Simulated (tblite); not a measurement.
## Geometry relaxation, with input and output: C₅H₁₁AlClN

System: C₅H₁₁AlClN, SMILES CC(C)C#[N+][AlH2-][CH2]Cl.
Method: GFN2-xTB geometry optimisation, gas phase (tblite 0.8.0).

It belongs to a series of runs on one base structure; here: H on C replaced by CH3.

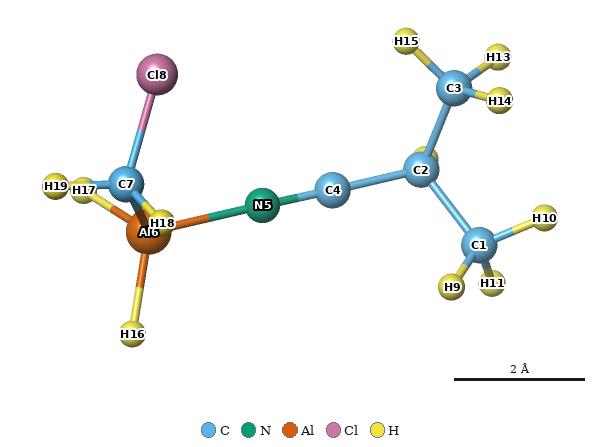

Fig. 1: The starting structure (ball-and-stick view, seen at a tilt; atoms are numbered from 1 in the order of the input). Sticks mark near contacts.

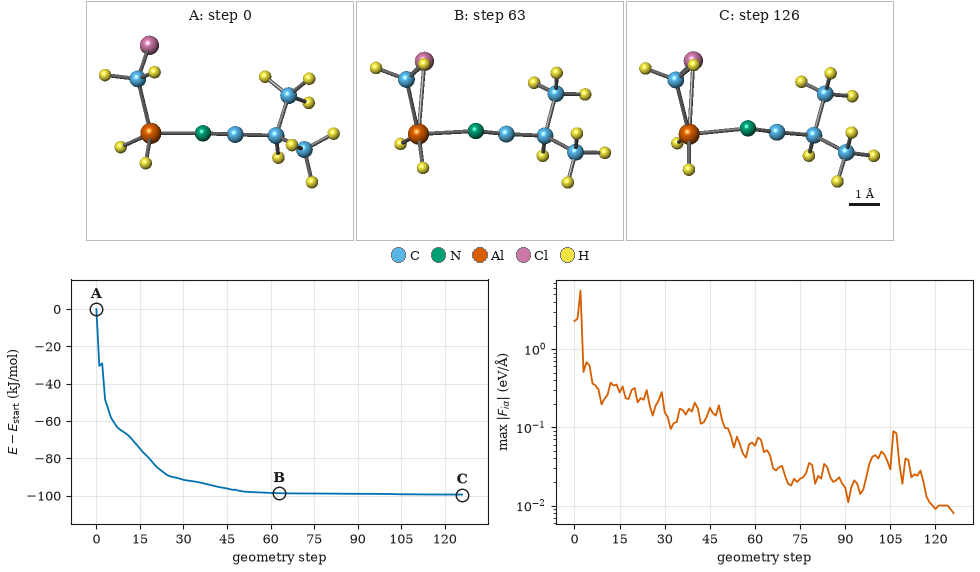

Fig. 2: Frames of the relaxation (ball-and-stick view, seen at a tilt) above the curves, on which the letters mark them (steps are counted from 0).

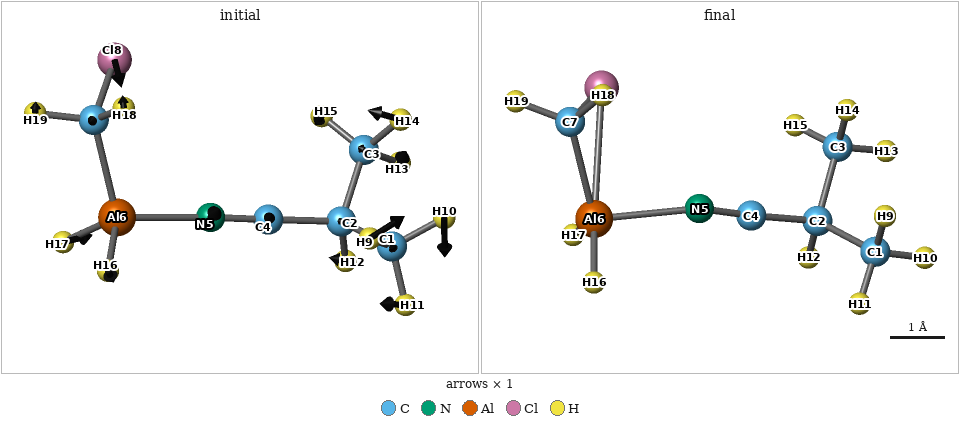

Fig. 3: Before (left) and after (right) the relaxation, at one scale (ball-and-stick view, seen at a tilt). The black arrows give the displacements, at true length. The atom that moves furthest after the best rigid fit is H10 (0.89 Å). Largest moves by element: H 0.89 Å, Cl 0.55 Å, N 0.46 Å, C 0.23 Å, Al 0.07 Å. Distances before and after: Al6–Cl8 3.030 → 2.581 Å, N5–Al6 1.867 → 1.989 Å, Al6–C7 1.969 → 2.035 Å, Al6–H16 1.601 → 1.548 Å. Among the angles that change: C4–N5–Al6 178.0° → 152.2°, Al6–C7–Cl8 108.4° → 84.2°, Al6–C7–H18 109.3° → 124.0°. Over 126 geometry steps the energy falls by 99.3 kJ/mol. Largest force component: 2.3 eV/Å at the start, 0.008 eV/Å at the end. (Atoms are counted from 1 in the order of the input.)

The input and output of the run follow.

### Input file
```
{"job": {"kind": "relax", "xc": "GFN2-xTB", "basis": "xTB"}, "charge": 0, "multiplicity": 1}
C     -2.471000     1.068000     0.250900
C     -1.780600     0.083600    -0.655300
C     -2.148700    -1.333800    -0.297700
C     -0.329100     0.305800    -0.599900
N      0.818400     0.465100    -0.559600
Al     2.660800     0.767500    -0.541800
C      3.481500    -0.477300     0.743500
Cl     2.919400    -2.109100     0.374800
H     -1.790500     1.457800     1.017800
H     -3.377800     0.548400     0.671300
H     -2.905700     1.917100    -0.364100
H     -2.175400     0.276400    -1.682700
H     -3.054100    -1.574300    -0.935800
H     -2.551800    -1.441700     0.744800
H     -1.405200    -2.082800    -0.501400
H      3.013000     2.264800    -0.096600
H      3.261100     0.528100    -2.009900
H      3.220500    -0.161600     1.779200
H      4.605300    -0.492800     0.670100
```

The first line tells a small driver script what to run in tblite; the rest is the geometry in Å.

Run as:
```bash
OMP_NUM_THREADS=1 python <driver script> task.json out
```

### Output
```
step      E/eV     max force
  0    -674.91762    2.633
  1    -675.23271    2.505
  2    -675.21823    5.626
  3    -675.41959    0.595
  4    -675.46859    0.711
  5    -675.51845    0.629
  6    -675.54517    0.428
  7    -675.56986    0.379
  8    -675.58467    0.335
  9    -675.59595    0.264
 10    -675.60560    0.322
 11    -675.61882    0.341
 12    -675.63549    0.397
 13    -675.65408    0.344
 14    -675.67266    0.356
 15    -675.69221    0.293
 16    -675.71104    0.343
 17    -675.72664    0.262
 18    -675.74235    0.279
 19    -675.76115    0.369
 20    -675.78048    0.356
 21    -675.79687    0.261
 22    -675.80977    0.248
 23    -675.82203    0.237
 24    -675.83456    0.322
 25    -675.84374    0.216
 26    -675.84859    0.143
 27    -675.85185    0.203
 28    -675.85553    0.222
 29    -675.86013    0.285
 30    -675.86515    0.158
 31    -675.86821    0.136
 32    -675.87037    0.120
 33    -675.87279    0.124
 34    -675.87523    0.120
 35    -675.87804    0.174
 36    -675.88135    0.167
 37    -675.88520    0.171
 38    -675.88914    0.189
 39    -675.89297    0.167
 40    -675.89685    0.216
 41    -675.90083    0.183
 42    -675.90447    0.134
 43    -675.90751    0.124
 44    -675.91029    0.139
 45    -675.91346    0.180
 46    -675.91726    0.160
 47    -675.92100    0.165
 48    -675.92010    0.224
 49    -675.92582    0.146
 50    -675.92761    0.101
 51    -675.93112    0.097
 52    -675.93174    0.078
 53    -675.93291    0.065
 54    -675.93370    0.079
 55    -675.93462    0.064
 56    -675.93523    0.051
 57    -675.93580    0.052
 58    -675.93646    0.065
 59    -675.93724    0.070
 60    -675.93801    0.071
 61    -675.93863    0.075
 62    -675.93911    0.071
 63    -675.93951    0.059
 64    -675.93986    0.071
 65    -675.94013    0.054
 66    -675.94031    0.032
 67    -675.94044    0.029
 68    -675.94058    0.034
 69    -675.94072    0.034
 70    -675.94086    0.025
 71    -675.94096    0.021
 72    -675.94105    0.021
 73    -675.94113    0.026
 74    -675.94120    0.021
 75    -675.94128    0.028
 76    -675.94134    0.029
 77    -675.94141    0.028
 78    -675.94150    0.036
 79    -675.94161    0.034
 80    -675.94173    0.025
 81    -675.94184    0.027
 82    -675.94196    0.025
 83    -675.94212    0.036
 84    -675.94233    0.034
 85    -675.94254    0.028
 86    -675.94267    0.025
 87    -675.94277    0.022
 88    -675.94286    0.024
 89    -675.94293    0.019
 90    -675.94298    0.017
 91    -675.94301    0.012
 92    -675.94306    0.017
 93    -675.94311    0.021
 94    -675.94317    0.019
 95    -675.94323    0.016
 96    -675.94329    0.019
 97    -675.94337    0.026
 98    -675.94350    0.035
 99    -675.94367    0.043
100    -675.94389    0.045
101    -675.94416    0.041
102    -675.94450    0.051
103    -675.94488    0.052
104    -675.94521    0.038
105    -675.94543    0.030
106    -675.94553    0.099
107    -675.94563    0.087
108    -675.94572    0.036
109    -675.94585    0.025
110    -675.94604    0.042
111    -675.94620    0.039
112    -675.94631    0.025
113    -675.94640    0.026
114    -675.94650    0.025
115    -675.94663    0.034
116    -675.94673    0.028
117    -675.94679    0.013
118    -675.94681    0.011
119    -675.94683    0.011
120    -675.94686    0.013
121    -675.94690    0.015
122    -675.94694    0.013
123    -675.94697    0.012
124    -675.94700    0.011
125    -675.94703    0.011
126    -675.94706    0.010
```

### Trajectory as extended XYZ (Å, eV, eV/Å), 6 of the 127 frames kept, from step=0 to step=126
```
19
Properties=species:S:1:pos:R:3:forces:R:3 step=0 energy=-674.91762
C    -2.4710    1.0680    0.2509   -1.7630   1.1530   0.0490
C    -1.7806    0.0836   -0.6553    1.2310   0.4050  -0.8290
C    -2.1487   -1.3338   -0.2977   -2.2830  -1.0760   0.1030
C    -0.3291    0.3058   -0.5999   -0.2750  -0.1690  -0.3620
N     0.8184    0.4651   -0.5596   -1.8590  -0.3240   0.0430
Al    2.6608    0.7675   -0.5418    2.0290   1.1880  -1.1860
C     3.4815   -0.4773    0.7435    0.7340   0.6630   0.5510
Cl    2.9194   -2.1091    0.3748   -0.2180  -0.3600   0.1730
H    -1.7905    1.4578    1.0178   -0.5900  -0.1290  -0.1060
H    -3.3778    0.5484    0.6713    1.0250   0.7090   0.0120
H    -2.9057    1.9171   -0.3641    0.7520  -0.6740   0.8810
H    -2.1754    0.2764   -1.6827    0.8320  -0.1160   0.3360
H    -3.0541   -1.5743   -0.9358    0.9490  -0.0470   0.5930
H    -2.5518   -1.4417    0.7448    0.8960   0.1440  -0.7630
H    -1.4052   -2.0828   -0.5014    0.3280  -0.0790   0.0400
H     3.0130    2.2648   -0.0966   -0.5360  -0.3130   0.1190
H     3.2611    0.5281   -2.0099   -0.6370  -0.1520   0.2410
H     3.2205   -0.1616    1.7792    0.2800  -0.7710  -0.1050
H     4.6053   -0.4928    0.6701   -0.8950  -0.0510   0.2090
19
Properties=species:S:1:pos:R:3:forces:R:3 step=25 energy=-675.84374
C    -2.4489    1.1258    0.2072   -0.1190   0.0540   0.0440
C    -1.7423    0.0929   -0.6864   -0.0430   0.0860  -0.0220
C    -2.0604   -1.3615   -0.3142   -0.0750  -0.0310   0.0430
C    -0.3327    0.2825   -0.5890    0.1730  -0.0520   0.1190
N     0.7959    0.3575   -0.4015   -0.0530   0.1360  -0.0230
Al    2.6978    0.8003   -0.5742    0.0010  -0.1900   0.1020
C     3.5508   -0.3825    0.8622    0.0460   0.0590  -0.0080
Cl    2.6386   -1.7557    0.1282    0.0330   0.0170  -0.0600
H    -1.8581    1.3803    1.0863    0.0170  -0.1180  -0.0640
H    -3.3978    0.7204    0.5442   -0.0790  -0.0030  -0.0230
H    -2.6421    2.0422   -0.3445    0.0430   0.0130   0.0130
H    -2.0322    0.2523   -1.7270   -0.0020   0.0430  -0.1380
H    -3.0159   -1.6345   -0.7496   -0.0680  -0.0750   0.0050
H    -2.1262   -1.4747    0.7622    0.0800  -0.0140   0.0970
H    -1.2946   -2.0370   -0.6886   -0.0370   0.0060  -0.0200
H     2.5528    2.3033   -0.2047    0.0500   0.0130  -0.0280
H     2.8483    0.3562   -2.0598    0.0770   0.0180   0.0250
H     3.2544   -0.3689    1.9173    0.0190   0.0250  -0.0610
H     4.6030   -0.6898    0.8397   -0.0650   0.0120  -0.0020
19
Properties=species:S:1:pos:R:3:forces:R:3 step=50 energy=-675.92761
C    -2.5402    1.0988    0.1667   -0.0220  -0.0170  -0.0150
C    -1.7600    0.0841   -0.6790    0.0150   0.0370  -0.0240
C    -2.0657   -1.3605   -0.2608    0.0200   0.0160   0.0040
C    -0.3529    0.3274   -0.5507    0.0740   0.0110   0.0010
N     0.7691    0.5041   -0.3904    0.0200  -0.0260   0.0030
Al    2.7552    0.7892   -0.5719   -0.0980   0.0250   0.0020
C     3.5988   -0.3699    0.8846   -0.0320  -0.0600  -0.0560
Cl    2.6899   -1.6894    0.0358   -0.0060   0.0380   0.0590
H    -2.1762    1.1050    1.1902   -0.0190  -0.0040   0.0260
H    -3.5869    0.8119    0.1650   -0.0810   0.0200   0.0470
H    -2.4597    2.1033   -0.2409    0.0800  -0.0120   0.0030
H    -2.0291    0.2188   -1.7324    0.0430  -0.0170  -0.0600
H    -3.1185   -1.5673   -0.4320   -0.0090  -0.0160  -0.0050
H    -1.8484   -1.5043    0.7931    0.0150   0.0000   0.0590
H    -1.4703   -2.0670   -0.8325    0.0120   0.0030  -0.0290
H     2.7132    2.3158   -0.2794    0.0100  -0.0650   0.0180
H     2.9419    0.3205   -2.0452   -0.0030   0.0120   0.0050
H     3.2845   -0.4218    1.9320    0.0050   0.0130  -0.0540
H     4.6457   -0.6895    0.8554   -0.0240   0.0430   0.0150
19
Properties=species:S:1:pos:R:3:forces:R:3 step=76 energy=-675.94134
C    -2.5391    1.0989    0.1506    0.0080  -0.0030  -0.0010
C    -1.7472    0.0803   -0.6799    0.0010   0.0030  -0.0040
C    -2.0331   -1.3643   -0.2484    0.0070   0.0010   0.0080
C    -0.3437    0.3279   -0.5279   -0.0020   0.0090   0.0070
N     0.7737    0.4974   -0.3349   -0.0040  -0.0020   0.0030
Al    2.7227    0.7960   -0.5788    0.0040  -0.0080  -0.0110
C     3.5731   -0.3722    0.8565   -0.0050  -0.0020   0.0020
Cl    2.6515   -1.7064    0.0594   -0.0060   0.0030  -0.0070
H    -2.2860    1.0084    1.2041   -0.0050  -0.0030   0.0010
H    -3.6037    0.9149    0.0300    0.0080  -0.0020  -0.0040
H    -2.3199    2.1133   -0.1733   -0.0020   0.0030   0.0040
H    -1.9948    0.2030   -1.7410    0.0060   0.0010  -0.0080
H    -3.0951   -1.5714   -0.3486   -0.0040   0.0020  -0.0120
H    -1.7435   -1.5110    0.7887   -0.0120  -0.0120   0.0230
H    -1.4761   -2.0669   -0.8627   -0.0010  -0.0060  -0.0060
H     2.7009    2.3156   -0.2713    0.0100   0.0030   0.0030
H     2.8685    0.3254   -2.0555   -0.0060   0.0010  -0.0030
H     3.2629   -0.3884    1.9050    0.0050   0.0040   0.0060
H     4.6191   -0.6912    0.8357   -0.0020   0.0070  -0.0020
19
Properties=species:S:1:pos:R:3:forces:R:3 step=101 energy=-675.94416
C    -2.5454    1.0934    0.1487    0.0130  -0.0160  -0.0070
C    -1.7243    0.0760   -0.6555    0.0000   0.0010  -0.0080
C    -2.0354   -1.3725   -0.2506    0.0190   0.0240   0.0110
C    -0.3282    0.3352   -0.4559    0.0040  -0.0400   0.0030
N     0.7820    0.5227   -0.2369   -0.0390   0.0110  -0.0020
Al    2.7184    0.7998   -0.5973   -0.0030  -0.0070   0.0210
C     3.5668   -0.3664    0.8413    0.0060   0.0060  -0.0070
Cl    2.6456   -1.7029    0.0486    0.0190  -0.0010   0.0080
H    -2.3641    0.9707    1.2130    0.0110   0.0020   0.0230
H    -3.6036    0.9409   -0.0430   -0.0170  -0.0120  -0.0140
H    -2.2803    2.1088   -0.1351   -0.0120   0.0070   0.0060
H    -1.9307    0.2104   -1.7245    0.0130  -0.0150  -0.0080
H    -3.0872   -1.5824   -0.4317    0.0310   0.0170   0.0020
H    -1.8240   -1.5221    0.8054   -0.0170   0.0020   0.0080
H    -1.4326   -2.0757   -0.8208   -0.0070   0.0370  -0.0140
H     2.7797    2.3242   -0.3325   -0.0040   0.0070   0.0010
H     2.7759    0.3083   -2.0737   -0.0060  -0.0140  -0.0090
H     3.2631   -0.3793    1.8922    0.0000  -0.0050  -0.0170
H     4.6146   -0.6798    0.8159   -0.0110  -0.0050   0.0020
19
Properties=species:S:1:pos:R:3:forces:R:3 step=126 energy=-675.94706
C    -2.5734    1.0928    0.1426   -0.0060   0.0060   0.0050
C    -1.7015    0.0985   -0.6342   -0.0080   0.0030   0.0020
C    -2.0149   -1.3561   -0.2591   -0.0030  -0.0070   0.0050
C    -0.3172    0.3560   -0.3709    0.0060  -0.0030  -0.0010
N     0.7849    0.5340   -0.1084    0.0000   0.0030   0.0030
Al    2.6959    0.7728   -0.6073    0.0050   0.0050   0.0020
C     3.5830   -0.3707    0.8240    0.0020  -0.0010   0.0030
Cl    2.6921   -1.7275    0.0333   -0.0010  -0.0010   0.0020
H    -2.4332    0.9646    1.2131    0.0020   0.0010   0.0030
H    -3.6194    0.9175   -0.0950   -0.0030  -0.0020  -0.0010
H    -2.3220    2.1174   -0.1203    0.0020  -0.0030  -0.0050
H    -1.8560    0.2402   -1.7109    0.0000  -0.0010  -0.0080
H    -3.0475   -1.5806   -0.5137    0.0060   0.0010   0.0050
H    -1.8753   -1.5099    0.8084   -0.0040  -0.0030  -0.0080
H    -1.3631   -2.0423   -0.7943   -0.0010   0.0060  -0.0030
H     2.8026    2.3036   -0.4032    0.0020  -0.0010   0.0020
H     2.6468    0.2488   -2.0757   -0.0040  -0.0020  -0.0030
H     3.2719   -0.3873    1.8723    0.0050   0.0020   0.0020
H     4.6366   -0.6626    0.8070    0.0000  -0.0020  -0.0030
```

### Key numbers

| quantity | value |
| --- | --- |
| outcome | converged |
| total energy | −675.9471 eV |
| hardware | 1 CPU thread, shared host |
| wall time | 1.1 s |
| peak memory | 0.18 GiB |

Hardware: one thread of Arm Neoverse V1. The machine was shared with other jobs.
